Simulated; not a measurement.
SiHClO: single-point calculation

The run: single-point calculation of SiHClO. Method and program: HF/6-311+G**, RHF.

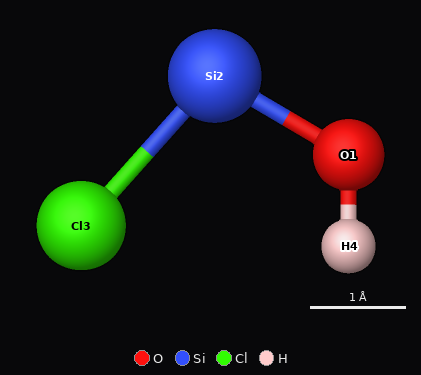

Fig. 1: The structure as given in the input (ball-and-stick view, seen on its broad side; atoms are numbered from 1 in the order of the input). Bond lengths as drawn: Cl–Si 2.11 Å, H–O 0.96 Å and O–Si 1.64 Å.

Input:
```yaml
crystal:
  periodic: [false, false, false]
  atoms:
    - symbol: O
      position_ang: [-0.516330, -3.192110, 1.369900]
    - symbol: Si
      position_ang: [-0.670570, -4.743530, 1.868010]
    - symbol: Cl
      position_ang: [-2.119300, -5.469200, 0.515740]
    - symbol: H
      position_ang: [-1.035980, -2.864880, 0.628340]
basis:
  gaussian:
    orbitals: 6-311+G_st__st_.json
hamiltonian:
  xc: hf
```

Machine: 1 thread of Intel Xeon @ 2.50GHz (Skylake/Cascade Lake), 189 GiB of memory available, shared host.

Command:
```bash
dft run job.yaml --threads 1 --pin off --max-ram 2610MiB --events-out events.jsonl --progress --plain --runs-dir runs
```

The program's output:
```
Functional definition: HF
  name "HF"
  exchange = exact_x
  correlation = 0
894 factors; their error is unknown
mean field evaluation 1: about -22418.9207 eV, gradient 3.7e1 eV
mean field evaluation 2: about -22420.3920 eV, gradient 2.6e1 eV
mean field evaluation 4: about -22421.5376 eV, gradient 8.6e-1 eV
mean field evaluation 8: about -22421.6451 eV, gradient 3.7e-1 eV
mean field -22421.64514247 eV, -823.9802610489 hartree, gradient 2.4e-5 eV, S^2 0.000000; 0 other end points of the search recorded, 0 dependent functions left out
reference -22421.64514247 eV, -823.9802610489 hartree; 20, 20 occupied and 70, 70 virtual orbitals, 894 factors
Total energy: -22421.64514247 eV, -823.9802610489 hartree
```

Key numbers:

| quantity | value |
| --- | --- |
| outcome | converged |
| total energy | −823.980261 hartree |
| basis functions | 90 |
| SCF solution under orbital rotations | stable |
| wall time | 1.4 s |
| peak memory | 0.15 GiB |
